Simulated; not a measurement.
# Nudged elastic band, with input and output: GePH₅F₂ (part 1 of 2)

- system: GePH₅F₂
- method: RKS B3LYP/def2-SVP

It belongs to a series of runs on one base structure; here: band between the two ends. Figures and captions count atoms from 1; the log counts them from 0 in places.

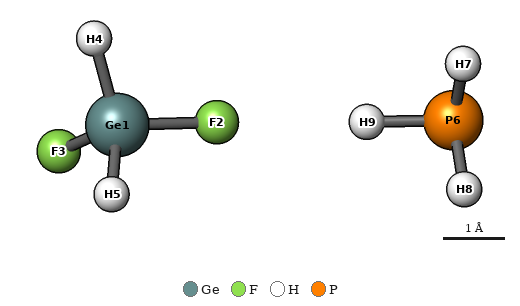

*The starting structure (ball-and-stick view, seen on its broad side; atoms are numbered from 1 in the order of the input). Sticks mark near contacts.*

Bond lengths as drawn: F–Ge 1.74 Å, Ge–H 1.53 Å and H–P 1.43 Å.

## Key numbers

```json
{"quantity": "outcome", "value": "converged"}
{"quantity": "highest image above the start", "value": "2.059 eV"}
{"quantity": "highest image above the end", "value": "1.827 eV"}
{"quantity": "hardware", "value": "2 threads of Arm Neoverse V2, 24 GiB of memory available, shared host"}
{"quantity": "wall time", "value": "11 min (CPU time 20 min)"}
{"quantity": "peak memory", "value": "0.24 GiB"}
```

## Remarks

Whether the highest image is a saddle point, and of what order, was not checked.

## The input
```yaml
crystal:
  periodic: [false, false, false]
  atoms:
    - { symbol: Ge, position_ang: [0.955131, -0.149055, -0.719403] }
    - { symbol: F, position_ang: [-0.290785, 0.098358, 0.471127] }
    - { symbol: F, position_ang: [2.434045, 0.269994, 0.086195] }
    - { symbol: H, position_ang: [0.726938, 0.859829, -1.849316] }
    - { symbol: H, position_ang: [0.999165, -1.645069, -1.04434] }
    - { symbol: P, position_ang: [-3.576996, 0.116134, 2.596372] }
    - { symbol: H, position_ang: [-4.380742, 0.32628, 1.43098] }
    - { symbol: H, position_ang: [-3.715739, -1.305961, 2.525997] }
    - { symbol: H, position_ang: [-2.355316, 0.117391, 1.855088] }
basis:
  gaussian: { orbitals: def2-SVP }
hamiltonian:
  xc: b3lyp
neb:
  order_check: false
  images: 7
  f_tol: 0.03
  max_iterations: 60
  final_atoms:
    - { symbol: Ge, position_ang: [-0.638843, -0.48953479, -0.37342034] }
    - { symbol: F, position_ang: [-0.5164361, 1.59631437, 2.10165683] }
    - { symbol: F, position_ang: [0.46416088, -0.48338015, 1.04537588] }
    - { symbol: H, position_ang: [-0.27827074, 0.7907957, -1.14409857] }
    - { symbol: H, position_ang: [-0.22928945, -1.76628483, -1.13078991] }
    - { symbol: P, position_ang: [-2.84331189, -0.52565716, 0.35666034] }
    - { symbol: H, position_ang: [-2.62629335, -1.67260969, 1.18142315] }
    - { symbol: H, position_ang: [-2.53810764, 0.40965278, 1.39029575] }
    - { symbol: H, position_ang: [0.00209229, 0.82860477, 1.92559686] }
  initial_path:
    images:
      - { positions_ang: [[0.955131, -0.149055, -0.719403], [-0.290785, 0.098358, 0.471127], [2.434045, 0.269994, 0.086195], [0.726938, 0.859829, -1.849316], [0.999165, -1.645069, -1.04434], [-3.576996, 0.116134, 2.596372], [-4.380742, 0.32628, 1.43098], [-3.715739, -1.305961, 2.525997], [-2.355316, 0.117391, 1.855088]] }
      - { positions_ang: [[0.72234314, -0.13308147, -0.53265759], [-0.22775357, 0.08178611, 0.86665088], [2.23118732, 0.15361342, -0.05465438], [0.38916927, 0.9404093, -1.53276624], [0.56101304, -1.56883928, -0.89354021], [-3.29164082, 0.10755487, 2.13577929], [-4.09082521, 0.04232173, 1.06730264], [-3.42402037, -1.04525547, 2.42619081], [-2.07377181, 0.1093918, 1.8703948]] }
      - { positions_ang: [[0.48955528, -0.11710795, -0.34591218], [-0.16472213, 0.06521422, 1.26217477], [2.02832964, 0.03723284, -0.19550377], [0.05140054, 1.0209896, -1.21621648], [0.12286108, -1.49260956, -0.74274042], [-3.00628564, 0.09897575, 1.67518657], [-3.80090842, -0.24163654, 0.70362528], [-3.13230174, -0.78454995, 2.32638462], [-1.79222762, 0.1013926, 1.88570161]] }
      - { positions_ang: [[0.25676741, -0.10113442, -0.15916677], [-0.1016907, 0.04864233, 1.65769865], [1.82547196, -0.07914774, -0.33635315], [-0.28636819, 1.1015699, -0.89966672], [-0.31529087, -1.41637984, -0.59194063], [-2.72093045, 0.09039662, 1.21459386], [-3.51099163, -0.52559482, 0.33994792], [-2.84058311, -0.52384442, 2.22657843], [-1.51068342, 0.0933934, 1.90100841]] }
      - { positions_ang: [[0.02397955, -0.08516089, 0.02757864], [-0.03865926, 0.03207044, 2.05322254], [1.62261428, -0.19552832, -0.47720253], [-0.62413691, 1.1821502, -0.58311696], [-0.75344283, -1.34015012, -0.44114084], [-2.43557527, 0.08181749, 0.75400114], [-3.22107484, -0.80955309, -0.02372944], [-2.54886448, -0.26313889, 2.12677224], [-1.22913923, 0.0853942, 1.91631522]] }
      - { positions_ang: [[-0.14172609, -0.18625437, -0.07267111], [-0.15810347, 0.42313142, 2.06533111], [1.33300093, -0.26749128, -0.09655793], [-0.53767037, 1.08431158, -0.72336236], [-0.62240449, -1.4466838, -0.61355311], [-2.53750943, -0.07005117, 0.65466594], [-3.07237947, -1.02531724, 0.27755871], [-2.54617527, -0.09494098, 1.94265312], [-0.92133135, 0.27119684, 1.91863563]] }
      - { positions_ang: [[-0.30743172, -0.28734784, -0.17292085], [-0.27754768, 0.8141924, 2.07743968], [1.04338758, -0.33945424, 0.28408668], [-0.45120383, 0.98647295, -0.86360776], [-0.49136614, -1.55321748, -0.78596538], [-2.63944358, -0.22191983, 0.55533074], [-2.9236841, -1.24108139, 0.57884685], [-2.54348606, 0.07325694, 1.75853399], [-0.61352347, 0.45699948, 1.92095604]] }
      - { positions_ang: [[-0.47313736, -0.38844132, -0.27317059], [-0.39699189, 1.20525339, 2.08954826], [0.75377423, -0.41141719, 0.66473128], [-0.36473729, 0.88863433, -1.00385316], [-0.36032779, -1.65975115, -0.95837764], [-2.74137773, -0.3737885, 0.45599554], [-2.77498872, -1.45684554, 0.880135], [-2.54079685, 0.24145486, 1.57441487], [-0.30571559, 0.64280213, 1.92327645]] }
      - { positions_ang: [[-0.638843, -0.48953479, -0.37342034], [-0.5164361, 1.59631437, 2.10165683], [0.46416088, -0.48338015, 1.04537588], [-0.27827074, 0.7907957, -1.14409857], [-0.22928945, -1.76628483, -1.13078991], [-2.84331189, -0.52565716, 0.35666034], [-2.62629335, -1.67260969, 1.18142315], [-2.53810764, 0.40965278, 1.39029575], [0.00209229, 0.82860477, 1.92559686]] }
```

Launched with:
```bash
dft run input.yaml --threads 2 --pin off --max-ram 3072MiB --backend cpu --events-out ev --progress --plain --runs-dir out
```

## Output
```
Engine: dft, aarch64-unknown-linux-gnu
Functional definition: B3LYP
  parameter a0 = 0.2
  parameter ax = 0.72
  parameter ac = 0.81
  exchange = (1 - a0 - ax)*slater_x + ax*b88_x + a0*exact_x
  correlation = (1 - ac)*vwn_rpa_c + ac*lyp_c
1067 factors; integrals over basis functions are off by at most 3.1e-4 eV
mean field evaluation 1: about -71307.5207 eV, gradient 4.8e1 eV
mean field evaluation 2: about -71299.7725 eV, gradient 8.7e1 eV
mean field evaluation 4: about -71311.0517 eV, gradient 1.7e0 eV
mean field evaluation 8: about -71311.0648 eV, gradient 5.9e-2 eV
mean field -71311.06483846 eV, -2620.6332964374 hartree, gradient 3.6e-5 eV, S^2 0.000000; 0 other end points of the search recorded, 0 dependent functions left out
the calculation of the forces begins
reference -71311.06512118 eV, -2620.6333068273 hartree; 35, 35 occupied and 68, 68 virtual orbitals, 1067 factors
1067 factors; integrals over basis functions are off by at most 1.3e-3 eV
mean field evaluation 16: about -71307.8877 eV, gradient 4.5e1 eV
mean field -71310.83244229 eV, -2620.6247560359 hartree, gradient 4.5e-5 eV, S^2 0.000000; 0 other end points of the search recorded, 0 dependent functions left out
[... from here on the field's lines of each further geometry are left out, up to the last ...]
NEB iter   1: max|band force component| = 1.091e2 eV/Å  barrier→ = 25.3161 eV  barrier← = 25.0837 eV  Δτ_max = 0.1991 Å  (224 SCF iters)
NEB iter   2: max|band force component| = 4.060e1 eV/Å  barrier→ = 8.6366 eV  barrier← = 8.4042 eV  Δτ_max = 0.1990 Å  (205 SCF iters)
NEB iter   3: max|band force component| = 2.142e1 eV/Å  barrier→ = 4.3763 eV  barrier← = 4.1439 eV  Δτ_max = 0.2000 Å  (196 SCF iters)
NEB iter   4: max|band force component| = 1.141e1 eV/Å  barrier→ = 2.1954 eV  barrier← = 1.9630 eV  Δτ_max = 0.1993 Å  (198 SCF iters)
NEB iter   5: max|band force component| = 4.951e0 eV/Å  barrier→ = 2.1095 eV  barrier← = 1.8771 eV  Δτ_max = 0.1950 Å  (189 SCF iters)
NEB iter   6: max|band force component| = 3.099e0 eV/Å  barrier→ = 2.1019 eV  barrier← = 1.8695 eV  Δτ_max = 0.1985 Å  (188 SCF iters)
NEB iter   7: max|band force component| = 1.980e0 eV/Å  barrier→ = 1.8644 eV  barrier← = 1.6320 eV  Δτ_max = 0.2000 Å  (194 SCF iters)
NEB iter   8: max|band force component| = 9.977e-1 eV/Å  barrier→ = 1.6198 eV  barrier← = 1.3874 eV  Δτ_max = 0.2000 Å  (199 SCF iters)
NEB iter   9: max|band force component| = 1.047e0 eV/Å  barrier→ = 1.3928 eV  barrier← = 1.1604 eV  Δτ_max = 0.1006 Å  (196 SCF iters)
NEB iter  10: max|band force component| = 1.390e0 eV/Å  barrier→ = 1.4320 eV  barrier← = 1.1996 eV  Δτ_max = 0.0501 Å  (189 SCF iters)
NEB iter  11: max|band force component| = 8.872e-1 eV/Å  barrier→ = 1.4254 eV  barrier← = 1.1930 eV  Δτ_max = 0.0503 Å  (180 SCF iters)
NEB iter  12: max|band force component| = 8.526e-1 eV/Å  barrier→ = 1.4187 eV  barrier← = 1.1863 eV  CI = image 4  Δτ_max = 0.1021 Å  (178 SCF iters)
NEB iter  13: max|band force component| = 1.186e0 eV/Å  barrier→ = 1.5466 eV  barrier← = 1.3142 eV  CI = image 4  Δτ_max = 0.1958 Å  (180 SCF iters)
NEB iter  14: max|band force component| = 1.334e0 eV/Å  barrier→ = 1.5842 eV  barrier← = 1.3518 eV  CI = image 4  Δτ_max = 0.2000 Å  (196 SCF iters)
NEB iter  15: max|band force component| = 1.819e0 eV/Å  barrier→ = 2.0886 eV  barrier← = 1.8562 eV  CI = image 4  Δτ_max = 0.2000 Å  (193 SCF iters)
NEB iter  16: max|band force component| = 1.417e0 eV/Å  barrier→ = 2.3017 eV  barrier← = 2.0693 eV  CI = image 4  Δτ_max = 0.1989 Å  (192 SCF iters)
NEB iter  17: max|band force component| = 7.175e-1 eV/Å  barrier→ = 2.2544 eV  barrier← = 2.0221 eV  CI = image 4  Δτ_max = 0.2000 Å  (196 SCF iters)
NEB iter  18: max|band force component| = 5.406e-1 eV/Å  barrier→ = 2.2048 eV  barrier← = 1.9724 eV  CI = image 4  Δτ_max = 0.1976 Å  (193 SCF iters)
NEB iter  19: max|band force component| = 4.054e-1 eV/Å  barrier→ = 2.1634 eV  barrier← = 1.9310 eV  CI = image 4  Δτ_max = 0.1993 Å  (191 SCF iters)
NEB iter  20: max|band force component| = 3.955e-1 eV/Å  barrier→ = 2.1207 eV  barrier← = 1.8883 eV  CI = image 4  Δτ_max = 0.1817 Å  (197 SCF iters)
NEB iter  21: max|band force component| = 3.657e-1 eV/Å  barrier→ = 2.0781 eV  barrier← = 1.8457 eV  CI = image 4  Δτ_max = 0.1979 Å  (190 SCF iters)
NEB iter  22: max|band force component| = 2.369e-1 eV/Å  barrier→ = 2.0647 eV  barrier← = 1.8323 eV  CI = image 4  Δτ_max = 0.1964 Å  (190 SCF iters)
NEB iter  23: max|band force component| = 2.407e-1 eV/Å  barrier→ = 2.0629 eV  barrier← = 1.8305 eV  CI = image 4  Δτ_max = 0.1964 Å  (181 SCF iters)
NEB iter  24: max|band force component| = 4.113e-1 eV/Å  barrier→ = 2.0595 eV  barrier← = 1.8271 eV  CI = image 4  Δτ_max = 0.1002 Å  (189 SCF iters)
NEB iter  25: max|band force component| = 1.460e-1 eV/Å  barrier→ = 2.0591 eV  barrier← = 1.8267 eV  CI = image 4  Δτ_max = 0.1969 Å  (187 SCF iters)
NEB iter  26: max|band force component| = 1.767e-1 eV/Å  barrier→ = 2.0590 eV  barrier← = 1.8266 eV  CI = image 4  Δτ_max = 0.1001 Å  (181 SCF iters)
NEB iter  27: max|band force component| = 2.091e-1 eV/Å  barrier→ = 2.0589 eV  barrier← = 1.8266 eV  CI = image 4  Δτ_max = 0.1001 Å  (179 SCF iters)
NEB iter  28: max|band force component| = 2.707e-1 eV/Å  barrier→ = 2.0589 eV  barrier← = 1.8265 eV  CI = image 4  Δτ_max = 0.1989 Å  (180 SCF iters)
NEB iter  29: max|band force component| = 2.620e-1 eV/Å  barrier→ = 2.0589 eV  barrier← = 1.8265 eV  CI = image 4  Δτ_max = 0.1995 Å  (171 SCF iters)
NEB iter  30: max|band force component| = 2.974e-1 eV/Å  barrier→ = 2.0589 eV  barrier← = 1.8265 eV  CI = image 4  Δτ_max = 0.0998 Å  (175 SCF iters)
NEB iter  31: max|band force component| = 4.951e-1 eV/Å  barrier→ = 2.0589 eV  barrier← = 1.8265 eV  CI = image 4  Δτ_max = 0.0506 Å  (168 SCF iters)
NEB iter  32: max|band force component| = 1.937e-1 eV/Å  barrier→ = 2.0589 eV  barrier← = 1.8265 eV  CI = image 4  Δτ_max = 0.1008 Å  (177 SCF iters)
NEB iter  33: max|band force component| = 1.928e-1 eV/Å  barrier→ = 2.0589 eV  barrier← = 1.8265 eV  CI = image 4  Δτ_max = 0.1005 Å  (176 SCF iters)
NEB iter  34: max|band force component| = 1.580e-1 eV/Å  barrier→ = 2.0589 eV  barrier← = 1.8265 eV  CI = image 4  Δτ_max = 0.1006 Å  (173 SCF iters)
NEB iter  35: max|band force component| = 1.445e-1 eV/Å  barrier→ = 2.0589 eV  barrier← = 1.8265 eV  CI = image 4  Δτ_max = 0.1004 Å  (169 SCF iters)
NEB iter  36: max|band force component| = 1.085e-1 eV/Å  barrier→ = 2.0589 eV  barrier← = 1.8265 eV  CI = image 4  Δτ_max = 0.1006 Å  (171 SCF iters)
NEB iter  37: max|band force component| = 1.188e-1 eV/Å  barrier→ = 2.0589 eV  barrier← = 1.8265 eV  CI = image 4  Δτ_max = 0.0503 Å  (169 SCF iters)
NEB iter  38: max|band force component| = 9.527e-2 eV/Å  barrier→ = 2.0589 eV  barrier← = 1.8265 eV  CI = image 4  Δτ_max = 0.0502 Å  (178 SCF iters)
NEB iter  39: max|band force component| = 1.322e-1 eV/Å  barrier→ = 2.0589 eV  barrier← = 1.8265 eV  CI = image 4  Δτ_max = 0.0501 Å  (181 SCF iters)
NEB iter  40: max|band force component| = 7.445e-2 eV/Å  barrier→ = 2.0589 eV  barrier← = 1.8265 eV  CI = image 4  Δτ_max = 0.0926 Å  (172 SCF iters)
```
